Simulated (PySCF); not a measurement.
# C₅H₆FN: runs on many settings, part 2 of 2

PySCF 2.14.0. Atoms count from 0. Earlier steps stand in the parts before.

## Step 6: Spin-spin couplings: PBE0/pcseg-1

The job: settings as JSON, then the geometry in Å.

```
{"job": {"kind": "j", "xc": "PBE0", "basis": "pcseg-1", "scf": {"aux": "def2-qzvpp-jkfit", "conv": 1e-11}}, "charge": 0, "multiplicity": 1}
C     -2.401804     0.328093    -0.298061
N     -1.224486     0.120991    -0.675712
C     -0.281935    -0.442625     0.198329
C      0.864161    -1.215218    -0.441894
C      1.094837     0.099330     0.142006
C      1.907357     1.084344     0.410543
F      1.497375     2.205695     1.039233
H     -3.093472     0.766406    -1.000720
H     -2.783004     0.095964     0.702563
H     -0.645154    -0.778646     1.174678
H      1.238108    -2.090743     0.068734
H      0.860164    -1.289094    -1.519488
H      2.963464     1.115992     0.182062
```

With the program's defaults for keys left out, this is: PBE0/pcseg-1 indirect spin-spin coupling, non-relativistic, gas phase.

What it wrote:

```text
final grid: 110872 points
cycle   1  E = -348.1272941139  dE =  1.183e+00  |g| = 4.250e-01  |ddm| = 3.804e+00
cycle   2  E = -348.0948087031  dE =  3.249e-02  |g| = 5.962e-01  |ddm| = 9.728e-01
cycle   3  E = -348.1641295252  dE = -6.932e-02  |g| = 9.656e-02  |ddm| = 5.840e-01
cycle   4  E = -348.1657892869  dE = -1.660e-03  |g| = 5.005e-02  |ddm| = 1.361e-01
cycle   5  E = -348.1663151599  dE = -5.259e-04  |g| = 9.369e-03  |ddm| = 5.338e-02
cycle   6  E = -348.1663324676  dE = -1.731e-05  |g| = 3.400e-03  |ddm| = 1.267e-02
cycle   7  E = -348.1663349740  dE = -2.506e-06  |g| = 6.435e-04  |ddm| = 3.783e-03
cycle   8  E = -348.1663350714  dE = -9.748e-08  |g| = 1.508e-04  |ddm| = 9.094e-04
cycle   9  E = -348.1663350760  dE = -4.511e-09  |g| = 6.522e-05  |ddm| = 1.983e-04
cycle  10  E = -348.1663350769  dE = -9.019e-10  |g| = 1.631e-05  |ddm| = 6.905e-05
cycle  11  E = -348.1663350769  dE = -6.526e-11  |g| = 3.651e-06  |ddm| = 2.197e-05
cycle  12  E = -348.1663350769  dE = -2.046e-12  |g| = 1.359e-06  |ddm| = 5.327e-06
converged SCF energy = -348.1663350769

Indirect spin-spin couplings (Hz)
  i      j    bonds     total        FC       PSO       DSO        SD
  0 C    1 N    1    -19.320   -24.888     7.839    -0.058    -2.213
  0 C    2 C    2     -3.866    -3.534    -0.277    -0.055         -
  0 C    3 C    3      5.614     5.729    -0.019    -0.097         -
  0 C    4 C    3      4.967     5.026     0.015    -0.074         -
  0 C    6 F    5      1.208     1.148     0.121    -0.077     0.016
  0 C    7 H    1    174.693   174.382    -0.382     0.694         -
  0 C    8 H    1    153.133   152.804    -0.419     0.747         -
  0 C    9 H    3      7.039     7.443    -0.391    -0.013         -
  0 C   10 H    4      0.377     0.535     0.201    -0.358         -
  0 C   11 H    4     -0.539    -0.425     0.199    -0.313         -
  0 C   12 H    5      0.541     0.647     0.200    -0.306         -
  1 N    2 C    1     -7.800    -8.890     1.556    -0.113    -0.352
  1 N    3 C    2     -2.515    -2.571     0.197    -0.004    -0.136
  1 N    4 C    2      1.492     1.361     0.254    -0.015    -0.108
  1 N    5 C    3     -1.489    -1.461    -0.029     0.007    -0.006
  1 N    6 F    4     -1.798    -1.943     0.157     0.001    -0.012
  1 N    7 H    2     -8.946   -10.400     1.397     0.209    -0.152
  1 N    8 H    2      4.459     2.953     1.348     0.258    -0.100
  1 N    9 H    2      0.296    -0.039     0.220     0.113     0.002
  1 N   10 H    3     -0.765    -0.916     0.008     0.161    -0.018
  1 N   11 H    3     -1.500    -1.564     0.157    -0.074    -0.019
  1 N   12 H    4      0.751     0.707    -0.055     0.107    -0.007
  2 C    3 C    1     26.667    26.786    -0.348     0.230         -
  2 C    4 C    1     35.372    36.339    -1.257     0.290         -
  2 C    5 C    2     -4.592    -4.296    -0.250    -0.046         -
  2 C    6 F    3      4.248     5.019    -0.595    -0.042    -0.133
  2 C    7 H    3     18.191    18.491     0.252    -0.551         -
  2 C    8 H    3     12.620    12.800    -0.259     0.078         -
  2 C    9 H    1    165.446   164.218     0.030     1.198         -
  2 C   10 H    2      0.012    -0.067     0.286    -0.207         -
  2 C   11 H    2     -2.314    -2.430     0.311    -0.195         -
  2 C   12 H    3      5.381     5.665     0.150    -0.435         -
  3 C    4 C    1     37.942    39.282    -1.585     0.245         -
  3 C    5 C    2      1.849     2.241    -0.325    -0.066         -
  3 C    6 F    3      6.192     8.562    -2.807    -0.341     0.777
  3 C    7 H    4     -1.667    -1.534     0.198    -0.331         -
  3 C    8 H    4     -1.336    -1.210     0.146    -0.273         -
  3 C    9 H    2      0.992     0.965     0.282    -0.255         -
  3 C   10 H    1    170.039   168.762     0.432     0.845         -
  3 C   11 H    1    172.378   171.181     0.325     0.872         -
  3 C   12 H    3      1.141     1.222     0.108    -0.189         -
  4 C    5 C    1    139.921   147.146    -7.512     0.287         -
  4 C    6 F    2     27.781    37.757   -21.958    -0.141    12.123
  4 C    7 H    4     -2.083    -1.963     0.169    -0.289         -
  4 C    8 H    4     -1.825    -1.720     0.083    -0.187         -
  4 C    9 H    2     -4.079    -4.086     0.118    -0.111         -
  4 C   10 H    2     -7.571    -7.522     0.179    -0.228         -
  4 C   11 H    2     -7.848    -7.797     0.137    -0.188         -
  4 C   12 H    2     12.296    13.389    -0.704    -0.389         -
  5 C    6 F    1   -254.759  -249.238    -4.942     0.799    -1.379
  5 C    8 H    5     -0.158    -0.079     0.093    -0.172         -
  5 C    9 H    3      4.071     4.206     0.103    -0.238         -
  5 C   10 H    3      5.103     5.301     0.058    -0.256         -
  5 C   11 H    3      5.586     5.760     0.062    -0.236         -
  5 C   12 H    1    202.199   201.702    -0.537     1.034         -
  6 F    7 H    6     -0.183     0.099     0.204    -0.465    -0.021
  6 F    8 H    6     -0.545    -0.276    -0.107    -0.198     0.037
  6 F    9 H    4      4.674     5.693    -0.140    -0.346    -0.532
  6 F   10 H    4      7.703     8.283     0.568    -1.209     0.062
  6 F   11 H    4      8.010     8.541     0.606    -1.192     0.056
  6 F   12 H    2     70.307    69.742     4.622    -1.600    -2.457
  7 H    8 H    2     12.944    13.840     2.505    -3.401         -
  7 H    9 H    4     -1.808    -1.027     1.112    -1.892         -
  7 H   10 H    5     -0.729    -0.261     0.870    -1.338         -
  7 H   12 H    6     -0.660    -0.292     0.627    -0.994         -
  8 H    9 H    4      0.848     0.321    -1.141     1.667         -
  8 H   10 H    5     -0.531    -0.230     0.549    -0.849         -
  8 H   11 H    5     -0.383     0.068     0.782    -1.234         -
  8 H   12 H    6     -0.614    -0.231     0.664    -1.048         -
  9 H   10 H    3      4.372     4.336     0.201    -0.165         -
  9 H   11 H    3      1.360     2.164     1.838    -2.642         -
  9 H   12 H    4     -2.709    -2.120     1.009    -1.597         -
 10 H   11 H    2    -10.236    -9.532     2.269    -2.973         -
 10 H   12 H    4     -2.910    -2.645     0.415    -0.680         -
 11 H   12 H    4     -3.033    -2.783     0.386    -0.637         -
```

Wall time 13 s (1 thread, shared host).

The basis is not made for couplings: without tight functions at the nuclei these values are rough.

A choice of the couplings up to four bonds, sorted by the number of bonds; isotopes 13C, 19F, 1H, 15N:

```
   pair  bonds  J (Hz)  Fermi contact (Hz)  dihedral (°)
  C5–F6      1  -254.8              -249.2             –
 C5–H12      1   202.2               201.7             –
  C0–H7      1   174.7               174.4             –
 C3–H11      1   172.4               171.2             –
 C3–H10      1   170.0               168.8             –
  C2–H9      1   165.4               164.2             –
  C0–H8      1   153.1               152.8             –
  C4–C5      1   139.9               147.1             –
  C3–C4      1    37.9                39.3             –
 F6–H12      2    70.3                69.7             –
  C4–F6      2    27.8                37.8             –
  H7–H8      2    12.9                13.8             –
 C4–H12      2    12.3                13.4             –
H10–H11      2   -10.2                -9.5             –
  N1–H7      2    -8.9               -10.4             –
 C4–H11      2    -7.8                -7.8             –
 C4–H10      2    -7.6                -7.5             –
  C2–C5      2    -4.6                -4.3             –
  C2–H7      3    18.2                18.5           180
  C2–H8      3    12.6                12.8             0
  C0–H9      3     7.0                 7.4             6
  C3–F6      3     6.2                 8.6           179
  C0–C3      3     5.6                 5.7           154
 C5–H11      3     5.6                 5.8           -72
 C2–H12      3     5.4                 5.7          -179
 C5–H10      3     5.1                 5.3            74
  C0–C4      3     5.0                 5.0          -141
 F6–H11      4     8.0                 8.5             –
 F6–H10      4     7.7                 8.3             –
  F6–H9      4     4.7                 5.7             –
H11–H12      4    -3.0                -2.8             –
H10–H12      4    -2.9                -2.6             –
 H9–H12      4    -2.7                -2.1             –
  C4–H7      4    -2.1                -2.0             –
  C4–H8      4    -1.8                -1.7             –
  H7–H9      4    -1.8                -1.0             –
```

The spin-dipole term was solved for some atoms only; pairs without it lack that part.

Quadrupole couplings from the field gradients of the same density:

```
atom  isotope  eQq/h (MHz)     η
  N1      14N       -5.276  0.32
```

## Step 7: Run by run: electronic excitations

Excitations and ground-state properties, with basis size and wall time:

```
                     run  lowest singlet (eV)  brightest (eV)      f  gap (eV)  α (Å³)  μ (D)  functions   time
           OLYP/def2-SVP                 4.74            4.74  0.009      4.45    9.33   1.51        128   12 s
PBE/MINI in acetonitrile                 4.16            7.41  0.393      3.82    7.99   1.60         41  3.8 s
          PBE0/def2-SVPD                 4.97            7.10  0.247      6.80   10.41   1.90        191   29 s
```

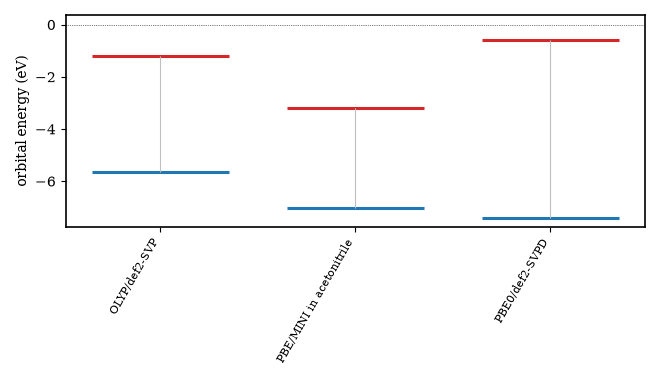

HOMO (blue) and LUMO (red) run by run.

## Step 8: Outcome

What follows sums up all 2 parts.

```
                                    quantity                                            value
              lowest singlet (OLYP/def2-SVP)                      4.74 eV (262 nm), f = 0.009
                              lowest triplet                                          4.08 eV
largest coupling of the table (PBE0/pcseg-1)                         ¹J(C,F) C5–F6, -254.8 Hz
                 range of the lowest singlet                                  4.16 to 4.97 eV
               property runs in this session  5, of which 0 failed and 2 gave unsound results
```

Single values in the summary come from the first run of each kind that ended normally (OLYP/def2-SVP; PBE0/pcseg-1), which need not be the best level. The first singlet state (HOMO→LUMO 0.85, HOMO−1→LUMO 0.10) lies at 4.74 eV and is weak. The lowest triplet lies 0.66 eV below the lowest singlet. In the run at PBE0/pcseg-1, the largest coupling of the table is C5–F6, -254.8 Hz, of which the Fermi-contact term gives -249.2 Hz. Couplings across rotatable bonds belong to this one conformer; where others are populated, the observed values are averages. The lowest singlet runs from 4.16 eV (PBE/MINI in acetonitrile) to 4.97 eV (PBE0/def2-SVPD), while the orbital gap spans 3.82 to 6.80 eV. The lowest state need not be the same one in every run. The runs solved for a few states only, so the brightest column depends on that window. Couplings from bases without tight functions are rough.
